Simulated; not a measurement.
# Si7C: lattice vibrations and screening

The task, for Si7C: find the equilibrium cell, compute its response, relax to small forces and stress and compute the phonons at Γ and, if it has a gap, its response to an electric field.

Method: DFT PBEsol, scalar-relativistic, plane waves, PAW.

1 further run of the same task is left out (set aside as unsound or not needed). Runs told in other sessions of the task aren't counted.

## (1) The starting structure

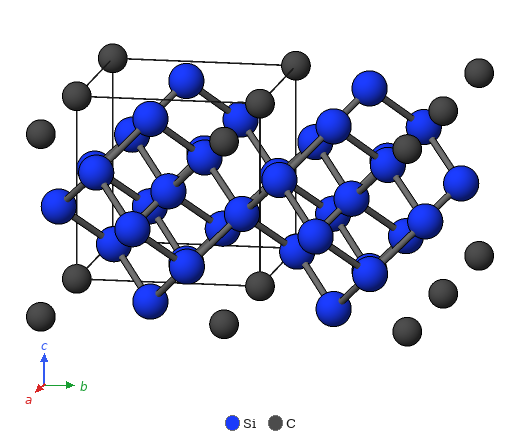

The starting structure, seen slightly off an axis (silicon blue, carbon dark grey). 2×2×1 cells are drawn. Atoms on the faces are drawn again on the opposite ones.

Coordinates:

```xyz
8
Lattice="5.2509 0.0000 0.0000 0.0000 5.2509 0.0000 0.0000 0.0000 5.2509" Properties=species:S:1:pos:R:3 pbc="T T T"
Si    1.3265    1.3265    1.3265
Si    0.0000    2.6255    2.6255
Si    2.6255    2.6255    0.0000
Si    2.6255    0.0000    2.6255
Si    3.9245    1.3265    3.9245
Si    3.9245    3.9245    1.3265
Si    1.3265    3.9245    3.9245
C     0.0000    0.0000    0.0000
```

This is a trial structure built by rule; it need not be a known or stable form of this composition.

## (2) Probe: one point at the start

Contents of input.yaml:

```yaml
crystal:
  lattice:
    - [5.2509224875, 0.0, 0.0]
    - [0.0, 5.2509224875, 0.0]
    - [0.0, 0.0, 5.2509224875]
  atoms:
    - { symbol: Si, position: [0.25261521, 0.25261521, 0.25261521] }
    - { symbol: Si, position: [0.0, 0.5, 0.5] }
    - { symbol: Si, position: [0.5, 0.5, 0.0] }
    - { symbol: Si, position: [0.5, 0.0, 0.5] }
    - { symbol: Si, position: [0.74738479, 0.25261521, 0.74738479] }
    - { symbol: Si, position: [0.74738479, 0.74738479, 0.25261521] }
    - { symbol: Si, position: [0.25261521, 0.74738479, 0.74738479] }
    - { symbol: C, position: [0.0, 0.0, 0.0] }
basis:
  ecutwfc: 420
kpoints:
  mp_grid: { grid: [4, 4, 4] }
hamiltonian:
  xc: pbesol
scf:
  occupations: { method: gaussian, width: 0.1 }
output:
  forces: true
  stress: true
  eigenvalues: true
```

Command:

```sh
> dft run input.yaml --threads 4 --pin off --max-ram 12288MiB --backend cpu --events-out ev --progress --plain --runs-dir out
```

Output (excerpt; [...] marks lines left out):

```text
Warning: RAYON_NUM_THREADS=4 ignored (pool sized by the plan → 4); use --threads N
[...]
Pseudopotentials: kind: paw
Pseudopotential: Si, paw, valence charge 4, recommended cutoff 420 eV (normal), Si.paw
Pseudopotential: C, paw, valence charge 4, recommended cutoff 420 eV (normal), C.paw
Functional definition: PBEsol
[...]
Crystal: 8 atoms, lattice volume = 144.779 Å³
Basis set: ecut = 420 eV, 2801 PW (Γ), exchange–correlation on 72×72×72 points (8 copies of the dense FFT grid, shifted against one another)
Bands: 24, of which v1, the nominal top of the filled ones, is band 16 counted from 1 (15 counted from 0)
Symmetry: 24 space group operations
Space group: P-43m (ITA 215), of the structure as read, at distance tolerance 5.3e-5 Å
[...]
Fermi energy:    6.290901 eV
[...]
--- Forces (eV/Å), atoms counted from 1 ---
  atom   1  Si    -1.85262831    -1.85262831    -1.85262831
  atom   2  Si    -0.00000000     0.00000000     0.00000000
  atom   3  Si    -0.00000000     0.00000000     0.00000000
  atom   4  Si    -0.00000000     0.00000000    -0.00000000
  atom   5  Si     1.85262831    -1.85262831     1.85262831
  atom   6  Si     1.85262831     1.85262831    -1.85262831
  atom   7  Si    -1.85262831     1.85262831     1.85262831
  atom   8  C     -0.00000000     0.00000000    -0.00000000
[...]
--- Stress (GPa, compression-positive) ---
        0.367675      -0.000000      -0.000000
       -0.000000       0.367675      -0.000000
        0.000000      -0.000000       0.367675
  P = ⅓ Tr σ = 0.3677 GPa (3.677 kbar)
--- Band table (eV; the first three rows and the last of 10) ---
[... band rows left out ...]
[...]
```

It took 1.1 s on 4 threads of Intel Xeon Platinum 8259CL at 2.50GHz (Skylake/Cascade Lake), shared host; peak memory 0.42 GiB.

From the probe: pressure 0.4 GPa, largest force 3.21 eV/Å, gap on this mesh none (metal). Stress or forces are large, so a loose relaxation on a coarse mesh comes first.

## (3) A loose first relaxation

input.yaml: that of step 2 with these lines changed.

```diff
@@ -26 +26,6 @@
   eigenvalues: true
+relax:
+  adjacent_minimum: "off"
+  f_tol: 0.05
+  max_steps: 80
+  cell: { stress_tol: 0.5 }
```

Command:

```sh
> dft run input.yaml --threads 4 --pin off --max-ram 12288MiB --backend cpu --events-out ev --progress --plain --runs-dir out
```

Output:

```text
Warning: RAYON_NUM_THREADS=4 ignored (pool sized by the plan → 4); use --threads N
Engine: dft, x86_64-unknown-linux-gnu
Pseudopotentials: kind: paw
Pseudopotential: Si, paw, valence charge 4, recommended cutoff 420 eV (normal), Si.paw
Pseudopotential: C, paw, valence charge 4, recommended cutoff 420 eV (normal), C.paw
Functional definition: PBEsol
  exchange = pbesol_x
  correlation = pbesol_c
Crystal: 8 atoms, lattice volume = 144.779 Å³
Basis set: ecut = 420 eV, 2801 PW (Γ), exchange–correlation on 72×72×72 points (8 copies of the dense FFT grid, shifted against one another)
Bands: 24, of which v1, the nominal top of the filled ones, is band 16 counted from 1 (15 counted from 0)
Symmetry: 24 space group operations
Space group: P-43m (ITA 215), of the structure as read, at distance tolerance 5.3e-5 Å
k-points: 10 of 64 (time reversal used)
Non-local potential: Si, projectors of the file, l = 0: 2, l = 1: 2, l = 2: 2
Non-local potential: C, projectors of the file, l = 0: 2, l = 1: 2, l = 2: 1
PAW form: soft (Blöchl's): semilocal exchange-correlation on the pseudo side does not see the compensation charge
PAW frozen core: Si, regenerated for the run's functional, and the local potential with it (the file was generated under x = pbe(κ = 0.804, μ = 0.2195149727645171), c = pbe(β = 0.06672455060314922))
PAW frozen core: C, regenerated for the run's functional, and the local potential with it (the file was generated under x = pbe(κ = 0.804, μ = 0.2195149727645171), c = pbe(β = 0.06672455060314922))
PAW one-centre angular grid: Si, 110 points (default); XC on 64 Gauss nodes
PAW one-centre angular grid: C, 110 points (default); XC on 64 Gauss nodes
Initial density: superposition of atomic densities (neutral atoms: chi_scale 0, normalization atom), corrected by the library's trained network
Initial wavefunctions: pseudopotential atomic-orbital guess
Functional: x = pbesol(κ = 0.804, μ = 0.12345679012345678), c = pbesol(β = 0.046)
SCF iter   1: F=—  HF=-4593.864331 eV  |F-HF|=—  |Δ(HF+E_count)|=         —  Δρ=6.33e-3  dr2=1.30e-1  ethr=1.77e-3  ⟨swp⟩=6.9  Hψ=1346  notcnv=0
preconditioner: auto → Kerker (q_TF=auto, 2.121 Å⁻¹)  [metal: Δε(μ)=0.025 eV  Ē_g=8.114 eV  σ=0.100 eV  W_gap=0.14  n_scr=26 (ndim 8)  ℏωp=17.5 eV  f_vac=0.000  D(μ)=0.74/eV (n_scr^D=0)]
SCF iter   2: F=—  HF=-4593.842825 eV  |F-HF|=—  |Δ(HF+E_count)|=   2.15e-2  Δρ=1.69e-3  dr2=8.26e-3  ethr=4.05e-4  ⟨swp⟩=1.9  Hψ=366  notcnv=0  defer=7
SCF iter   3: F=—  HF=-4593.841492 eV  |F-HF|=—  |Δ(HF+E_count)|=   1.33e-3  Δρ=9.53e-4  dr2=3.11e-3  ethr=2.58e-5  ⟨swp⟩=1.6  Hψ=249  notcnv=0  defer=7
SCF iter   4: F=—  HF=-4593.840853 eV  |F-HF|=—  |Δ(HF+E_count)|=   6.39e-4  Δρ=2.10e-4  dr2=7.27e-5  ethr=9.71e-6  ⟨swp⟩=2.6  Hψ=350  notcnv=0  defer=7
SCF iter   5: F=—  HF=-4593.841010 eV  |F-HF|=—  |Δ(HF+E_count)|=   1.57e-4  Δρ=7.91e-5  dr2=1.17e-5  ethr=2.27e-7  ⟨swp⟩=2.0  Hψ=364  notcnv=0  defer=9
SCF iter   6: F=—  HF=-4593.841009 eV  |F-HF|=—  |Δ(HF+E_count)|=   1.29e-6  Δρ=7.26e-6  dr2=1.42e-7  ethr=3.66e-8  ⟨swp⟩=2.0  Hψ=316  notcnv=0  defer=9
SCF iter   7: F=-4593.841009 eV  HF=-4593.841009 eV  |F-HF|=3.52e-9  |Δ(HF+E_count)|=   1.63e-8  Δρ=2.16e-6  dr2=1.70e-8  ethr=3.13e-10  ⟨swp⟩=9.8  Hψ=1217  notcnv=0
SCF 1 converged in 7 iterations: F = -4593.841009 eV  dr2 = 1.70e-8
relax step   1: F+E_penalty+E_count = -4593.84100916 eV  Δ(F+E_penalty+E_count) = +0.000e0 eV  max|allowed force component| = 1.853e0 eV/Å  Δτ_max = 0.0000 Å  P = +0.368 GPa  Ω = 144.779 Å³  (7 SCF iters, dr2 threshold 1.00e-7 eV, accepted)
Crystal: 8 atoms, lattice volume = 140.387 Å³
Basis set: ecut = 420 eV, 2777 PW (Γ), exchange–correlation on 72×72×72 points (8 copies of the dense FFT grid, shifted against one another)
Initial density: handed on by an earlier stage of this run
Initial wavefunctions: those handed on with the density
iter 1 solved again at ethr=1.35e-3 eV; its pass at ethr=3.10e-3 eV (dr2=4.32e-1 eV) is discarded
SCF iter   1: F=—  HF=-4595.703723 eV  |F-HF|=—  |Δ(HF+E_count)|=         —  Δρ=1.77e-2  dr2=4.55e-1  ethr=1.35e-3  ⟨swp⟩=1.1  Hψ=1649  notcnv=0
preconditioner: auto → Kerker (q_TF=auto, 2.132 Å⁻¹)  [metal: Δε(μ)=0.086 eV  Ē_g=8.343 eV  σ=0.100 eV  W_gap=0.43  n_scr=26 (ndim 8)  ℏωp=17.7 eV  f_vac=0.000  D(μ)=0.62/eV (n_scr^D=0)]
SCF iter   2: F=—  HF=-4595.617240 eV  |F-HF|=—  |Δ(HF+E_count)|=   8.65e-2  Δρ=6.98e-3  dr2=5.54e-2  ethr=1.35e-3  ⟨swp⟩=2.5  Hψ=465  notcnv=0
SCF iter   3: F=—  HF=-4595.609053 eV  |F-HF|=—  |Δ(HF+E_count)|=   8.19e-3  Δρ=3.04e-3  dr2=1.29e-2  ethr=1.73e-4  ⟨swp⟩=1.0  Hψ=248  notcnv=0  defer=3
SCF iter   4: F=—  HF=-4595.607300 eV  |F-HF|=—  |Δ(HF+E_count)|=   1.75e-3  Δρ=4.01e-4  dr2=5.86e-4  ethr=4.02e-5  ⟨swp⟩=2.0  Hψ=398  notcnv=0  defer=3
SCF iter   5: F=—  HF=-4595.607271 eV  |F-HF|=—  |Δ(HF+E_count)|=   2.88e-5  Δρ=8.56e-5  dr2=1.90e-5  ethr=1.83e-6  ⟨swp⟩=2.4  Hψ=335  notcnv=0  defer=3
SCF iter   6: F=—  HF=-4595.607272 eV  |F-HF|=—  |Δ(HF+E_count)|=   8.32e-7  Δρ=2.29e-5  dr2=1.60e-6  ethr=5.92e-8  ⟨swp⟩=2.4  Hψ=409  notcnv=0  defer=3
SCF iter   7: F=-4595.607272 eV  HF=-4595.607272 eV  |F-HF|=1.00e-8  |Δ(HF+E_count)|=   1.02e-7  Δρ=6.42e-6  dr2=9.69e-8  ethr=2.50e-9  ⟨swp⟩=6.8  Hψ=1166  notcnv=0
the search or the solves at the SCF's close seem to have found levels that the self-consistency loop had missed (the run counts 1). By its estimate they hold under 1e-12 electrons; where the run keeps them, the occupations were computed again with them
SCF 2 converged in 7 iterations: F = -4595.607272 eV  dr2 = 9.69e-8
relax step   2: F+E_penalty+E_count = -4595.60727228 eV  Δ(F+E_penalty+E_count) = -1.766e0 eV  max|allowed force component| = 6.037e-1 eV/Å  Δτ_max = 0.1957 Å  P = -1.417 GPa  Ω = 140.387 Å³  energy of the carried Pulay correction = +1.655e-3 eV  (7 SCF iters, dr2 threshold 8.00e-7 eV, accepted)
Crystal: 8 atoms, lattice volume = 134.766 Å³
Basis set: ecut = 420 eV, 2601 PW (Γ), exchange–correlation on 72×72×72 points (8 copies of the dense FFT grid, shifted against one another)
iter 1 solved again at ethr=8.81e-4 eV; its pass at ethr=3.10e-3 eV (dr2=2.82e-1 eV) is discarded
SCF iter   1: F=—  HF=-4595.769036 eV  |F-HF|=—  |Δ(HF+E_count)|=         —  Δρ=1.40e-2  dr2=3.09e-1  ethr=8.81e-4  ⟨swp⟩=1.0  Hψ=1546  notcnv=0
eigensolver tolerance schedule calibrated: the retry pair's looser diagonalisation under-reported the residual by θ = 0.09 (0.16/decade); ethr = c·dr2/N_el runs at the constant in force after the calibration composes with the one it found (an armed cap, an earlier calibration), c = 4.0e-2
preconditioner: auto → Kerker (q_TF=auto, 2.147 Å⁻¹)  [metal: Δε(μ)=0.090 eV  Ē_g=8.523 eV  σ=0.100 eV  W_gap=0.46  n_scr=26 (ndim 8)  ℏωp=18.1 eV  f_vac=0.000  D(μ)=0.76/eV (n_scr^D=0)]
SCF iter   2: F=—  HF=-4595.702083 eV  |F-HF|=—  |Δ(HF+E_count)|=   6.70e-2  Δρ=4.52e-3  dr2=2.57e-2  ethr=3.83e-4  ⟨swp⟩=2.3  Hψ=474  notcnv=0
SCF iter   3: F=—  HF=-4595.697248 eV  |F-HF|=—  |Δ(HF+E_count)|=   4.84e-3  Δρ=1.74e-3  dr2=4.10e-3  ethr=3.19e-5  ⟨swp⟩=2.0  Hψ=384  notcnv=0
SCF iter   4: F=—  HF=-4595.696611 eV  |F-HF|=—  |Δ(HF+E_count)|=   6.36e-4  Δρ=2.25e-4  dr2=1.25e-4  ethr=5.09e-6  ⟨swp⟩=2.7  Hψ=374  notcnv=0
SCF iter   5: F=—  HF=-4595.696599 eV  |F-HF|=—  |Δ(HF+E_count)|=   1.21e-5  Δρ=5.14e-5  dr2=4.18e-6  ethr=1.55e-7  ⟨swp⟩=2.5  Hψ=389  notcnv=0
SCF iter   6: F=-4595.696600 eV  HF=-4595.696600 eV  |F-HF|=1.16e-8  |Δ(HF+E_count)|=   1.05e-6  Δρ=8.75e-6  dr2=1.42e-7  ethr=9.93e-10  ⟨swp⟩=6.9  Hψ=1200  notcnv=0
SCF 3 converged in 6 iterations: F = -4595.696600 eV  dr2 = 1.42e-7
relax step   3: F+E_penalty+E_count = -4595.69660027 eV  Δ(F+E_penalty+E_count) = -8.933e-2 eV  max|allowed force component| = 4.161e-1 eV/Å  Δτ_max = 0.1049 Å  P = +1.934 GPa  Ω = 134.766 Å³  energy of the carried Pulay correction = +3.848e-3 eV  (6 SCF iters, dr2 threshold 8.00e-7 eV, accepted)
Crystal: 8 atoms, lattice volume = 137.511 Å³
Basis set: ecut = 420 eV, 2721 PW (Γ), exchange–correlation on 72×72×72 points (8 copies of the dense FFT grid, shifted against one another)
iter 1 solved again at ethr=2.14e-4 eV; its pass at ethr=3.10e-3 eV (dr2=6.85e-2 eV) is discarded
SCF iter   1: F=—  HF=-4595.779406 eV  |F-HF|=—  |Δ(HF+E_count)|=         —  Δρ=6.27e-3  dr2=6.83e-2  ethr=2.14e-4  ⟨swp⟩=1.0  Hψ=1435  notcnv=0
preconditioner: auto → Resta (q_TF=auto, 2.140 Å⁻¹)  ε∞=5.6  [insulator: Δε(μ)=0.119 eV  Ē_g=8.392 eV  σ=0.100 eV  W_gap=0.56  n_scr=26 (ndim 8)  ℏωp=17.9 eV  f_vac=0.000  D(μ)=0.66/eV (n_scr^D=0)  ε∞_Penn≈5.6]
SCF iter   2: F=—  HF=-4595.764579 eV  |F-HF|=—  |Δ(HF+E_count)|=   1.48e-2  Δρ=1.55e-3  dr2=3.27e-3  ethr=2.13e-4  ⟨swp⟩=2.0  Hψ=425  notcnv=0
SCF iter   3: F=—  HF=-4595.764064 eV  |F-HF|=—  |Δ(HF+E_count)|=   5.15e-4  Δρ=8.61e-4  dr2=1.05e-3  ethr=1.02e-5  ⟨swp⟩=1.0  Hψ=240  notcnv=0
SCF iter   4: F=—  HF=-4595.763892 eV  |F-HF|=—  |Δ(HF+E_count)|=   1.72e-4  Δρ=9.27e-5  dr2=9.30e-6  ethr=3.29e-6  ⟨swp⟩=2.4  Hψ=407  notcnv=0
SCF iter   5: F=—  HF=-4595.763890 eV  |F-HF|=—  |Δ(HF+E_count)|=   2.32e-6  Δρ=2.31e-5  dr2=7.77e-7  ethr=2.50e-9  ⟨swp⟩=7.0  Hψ=1211  notcnv=0
SCF iter   6: F=-4595.763890 eV  HF=-4595.763890 eV  |F-HF|=8.91e-9  |Δ(HF+E_count)|=   4.80e-7  Δρ=3.33e-6  dr2=1.79e-8  ethr=2.43e-9  ⟨swp⟩=2.1  Hψ=845  notcnv=0
SCF 4 converged in 6 iterations: F = -4595.763890 eV  dr2 = 1.79e-8
relax step   4: F+E_penalty+E_count = -4595.76389020 eV  Δ(F+E_penalty+E_count) = -6.729e-2 eV  max|allowed force component| = 2.885e-2 eV/Å  Δτ_max = 0.0418 Å  P = -0.062 GPa  Ω = 137.511 Å³  energy of the carried Pulay correction = +2.766e-3 eV  (6 SCF iters, dr2 threshold 8.00e-7 eV, accepted)
Initial wavefunctions: pseudopotential atomic-orbital guess (no wavefunctions were taken with the density)
iter 1 solved again at ethr=1.58e-7 eV; its pass at ethr=3.10e-3 eV (dr2=5.07e-5 eV) is discarded
SCF iter   1: F=—  HF=-4595.761853 eV  |F-HF|=—  |Δ(HF+E_count)|=         —  Δρ=7.03e-5  dr2=1.10e-6  ethr=1.58e-7  ⟨swp⟩=3.0  Hψ=2044  notcnv=0
preconditioner: auto → Resta (q_TF=auto, 2.140 Å⁻¹)  ε∞=5.5  [insulator: Δε(μ)=0.118 eV  Ē_g=8.405 eV  σ=0.100 eV  W_gap=0.55  n_scr=26 (ndim 8)  ℏωp=17.9 eV  f_vac=0.000  D(μ)=0.64/eV (n_scr^D=0)  ε∞_Penn≈5.5]
SCF iter   2: F=—  HF=-4595.761841 eV  |F-HF|=—  |Δ(HF+E_count)|=   1.21e-5  Δρ=3.56e-5  dr2=2.15e-7  ethr=3.43e-9  ⟨swp⟩=2.0  Hψ=372  notcnv=0
SCF iter   3: F=—  HF=-4595.761841 eV  |F-HF|=—  |Δ(HF+E_count)|=   6.14e-7  Δρ=8.50e-6  dr2=1.77e-8  ethr=6.73e-10  ⟨swp⟩=2.5  Hψ=377  notcnv=0
SCF iter   4: F=-4595.761841 eV  HF=-4595.761841 eV  |F-HF|=1.74e-10  |Δ(HF+E_count)|=   3.29e-8  Δρ=4.46e-7  dr2=3.10e-10  ethr=2.50e-11  ⟨swp⟩=5.4  Hψ=968  notcnv=0
SCF 5 converged in 4 iterations: F = -4595.761841 eV  dr2 = 3.10e-10
relax step   5: F+E_penalty+E_count = -4595.76184117 eV  Δ(F+E_penalty+E_count) = +2.049e-3 eV  max|allowed force component| = 2.882e-2 eV/Å  Δτ_max = 0.0000 Å  P = -0.088 GPa  Ω = 137.511 Å³  stress off target by 8.85e-2 GPa  SCF on the basis re-selected at this cell (its energy is not comparable with the rows above)  (4 SCF iters)
basis re-selected at this cell: Δ(F+E_penalty+E_count) = +2.049e-3 eV, ΔP = -0.026 GPa vs the last step (what re-selecting the basis moved, of the pressure what is left beyond the Pulay correction that the steps carried, after the strain that the cell walked since its last selection, with what the two solves' SCF thresholds leave and, on support functions, any second-order correction that the steps lacked; it is no measure of the basis error at this ecutwfc). This SCF's stress stands 8.85e-2 GPa from its target on what of the cell is left free (relax.cell.stress_tol is 5.00e-1 GPa) and its largest allowed force component is 2.88e-2 eV/Å (relax.f_tol is 5.00e-2 eV/Å): within both
SCF converged after 4 iterations
Free energy (F): -4595.761841 eV
Harris-Foulkes:  -4595.761841 eV  (|F-HF|=1.74e-10)
Internal energy: -4595.758657 eV  (E = F + TS)
E sigma→0 (E₀):  -4595.760249 eV
Entropy (-TS):   -0.003184 eV (-0.398 meV/atom)
Fermi energy:    7.311547 eV
--- Per-component energies (eV) ---
  E_band       = 51.407028
  E_kinetic    = 372.970762
  E_local      = -295.521631  (includes V_loc(G=0)·N_el)
  E_nonlocal   = 208.581857
  E_hartree    = 88.843781
  E_xc         = -431.628077
  E_vxc        = -388.737380  (∫ρ·V_xc dr)
  E_paw        = -3587.661196  (= ΣΔE_a)
  E_vpaw       = -23.574250  (= ΣTr[D̂ρ^β])
  E_aug_tail   = 0.000049  (compensation charges beyond the density's cutoff)
  E_ewald      = -951.586226
  E_core_change = 0.242025  (= ΣΔE_core)
  E_smearing   = -0.003184  (= −TS)
  E_closure    = -0.000000  (closes the sum)
  Σ components = -4595.761841   (vs F -4595.761841, Δ=0.00e0)
--- Forces (eV/Å), atoms counted from 1 ---
  atom   1  Si    -0.02882301    -0.02882301    -0.02882301
  atom   2  Si    -0.00000000    -0.00000000    -0.00000000
  atom   3  Si    -0.00000000    -0.00000000    -0.00000000
  atom   4  Si    -0.00000000     0.00000000    -0.00000000
  atom   5  Si     0.02882301    -0.02882301     0.02882301
  atom   6  Si     0.02882301     0.02882301    -0.02882301
  atom   7  Si    -0.02882301     0.02882301     0.02882301
  atom   8  C      0.00000000    -0.00000000    -0.00000000
  max |Σ_I F_I| component: 7.40e-17 eV/Å
--- Stress (GPa, compression-positive) ---
       -0.088453      -0.000000      -0.000000
       -0.000000      -0.088453      -0.000000
       -0.000000      -0.000000      -0.088453
  P = ⅓ Tr σ = -0.0885 GPa (-0.885 kbar)
--- Band table (eV; the first three rows and the last of 10) ---
  k-point 0: bands = ["-6.3978", "-3.0398", "-0.9874", "-0.9874", "-0.9874", "-0.6287", "-0.6287", "3.3169", "3.3169", "3.3169", "4.2869", "4.2869", "4.2869", "7.2216", "7.3399", "7.3399", "7.3399", "7.4419", "7.4419", "7.9264", "7.9264", "7.9264", "10.1267", "10.1267"]
  k-point 1: bands = ["-6.2024", "-3.5065", "-1.8899", "-0.8698", "-0.8698", "-0.4850", "1.1731", "2.8846", "2.9216", "2.9216", "3.4193", "4.2663", "4.2663", "5.9879", "6.5384", "6.5384", "7.5397", "8.2191", "8.8220", "9.0340", "9.2191", "9.2191", "9.5112", "11.2370"]
  k-point 2: bands = ["-5.9290", "-4.0956", "-2.0171", "-0.7333", "-0.7333", "-0.3113", "2.1683", "2.4842", "2.4842", "2.7790", "3.4075", "4.1795", "4.5151", "4.5151", "5.8329", "5.8329", "8.1444", "8.1972", "9.7817", "10.3643", "10.9721", "10.9721", "11.4358", "11.5733"]
  k-point 9: bands = ["-5.4771", "-2.6366", "-2.6366", "-2.6366", "-0.6150", "-0.6150", "-0.6150", "0.0898", "4.5246", "4.5246", "4.5246", "6.2411", "6.2411", "6.2411", "6.8622", "6.8622", "6.8805", "9.6408", "9.6408", "9.6408", "10.4775", "10.4775", "10.8742", "10.8742"]
--- Relaxed structure (4 steps of the walk, 4 accepted, 1 SCFs on fresh bases) ---
  F+E_penalty+E_count = -4595.76184117 eV   max|allowed force component| = 2.882e-2 eV/Å   (the final SCF, on the basis selected at the relaxed cell)
  cell:  # Å, volume = 137.5105 Å³
    - [5.161532010395764, 2.567906592516315e-34, 4.622233325345115e-33]
    - [2.5679065925163143e-34, 5.161532010395764, 1.2839547550739066e-33]
    - [4.622233310247934e-33, -5.135798747846943e-34, 5.161532010395764]
  atoms:
    - { symbol: Si, position: [0.22415352815154085, 0.22415352815154085, 0.22415352815154085] }
    - { symbol: Si, position: [-2.9732892307889486e-18, 0.5000000000000001, 0.5000000000000001] }
    - { symbol: Si, position: [0.5000000000000001, 0.5000000000000001, -3.3036547008766095e-19] }
    - { symbol: Si, position: [0.5000000000000001, -2.9732892307889482e-18, 0.5000000000000001] }
    - { symbol: Si, position: [0.7758464718484591, 0.22415352815154085, 0.7758464718484591] }
    - { symbol: Si, position: [0.7758464718484591, 0.7758464718484591, 0.22415352815154085] }
    - { symbol: Si, position: [0.22415352815154085, 0.7758464718484591, 0.7758464718484591] }
    - { symbol: C, position: [-2.9732892307889467e-18, -2.9732892307889482e-18, -3.303654700876609e-19] }
```

Run time: 5.4 s. Hardware: 4 threads of Intel Xeon Platinum 8259CL at 2.50GHz (Skylake/Cascade Lake), shared host; peak memory 0.46 GiB.

Step by step:

```csv
step,energy from step 1 (eV/cell),largest force component (eV/Å),pressure (GPa),volume (Å³)
1,0.0000,1.8526,0.37,144.78
2,-1.7663,0.6037,-1.42,140.39
3,-1.8556,0.4161,1.93,134.77
4,-1.9229,0.0289,-0.06,137.51
5,-1.9208,0.0288,-0.09,137.51
```

Step 1 is the start. Step 5 repeats the geometry before it on a plane-wave basis chosen anew for that cell, so its energy need not be comparable with the rows above.

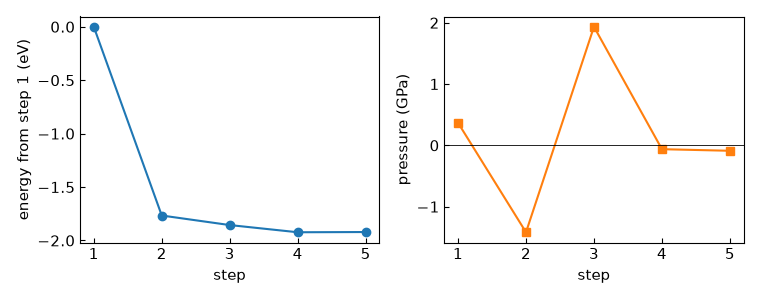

Energy and pressure along the relaxation.

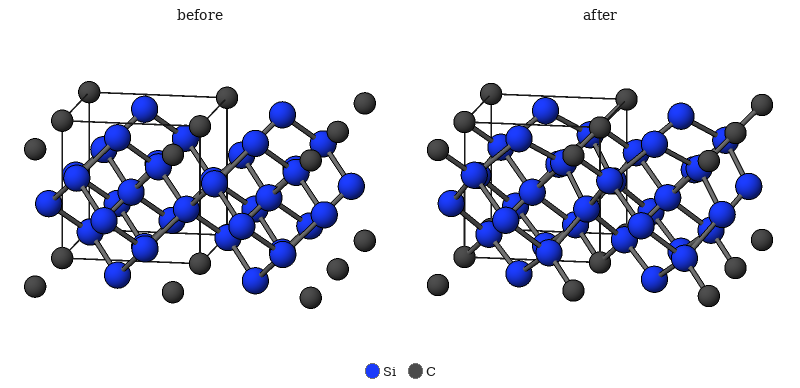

The structure before (left) and after (right) the relaxation, drawn at the same scale.

|  | before | after | change |
| --- | --- | --- | --- |
| a (Å) | 5.251 | 5.162 | -1.7 % |
| b (Å) | 5.251 | 5.162 | -1.7 % |
| c (Å) | 5.251 | 5.162 | -1.7 % |
| volume (Å³/atom) | 18.10 | 17.19 | -5.0 % |
| shortest distance (Å) | 2.266 | 2.004 | -11.6 % |
| space group (0.01 Å) | P-43m | P-43m | same |

Forces and stress were held to the start's 24 operations: a distortion of lower symmetry was not tested.

(Continued in part 2 of 3.)
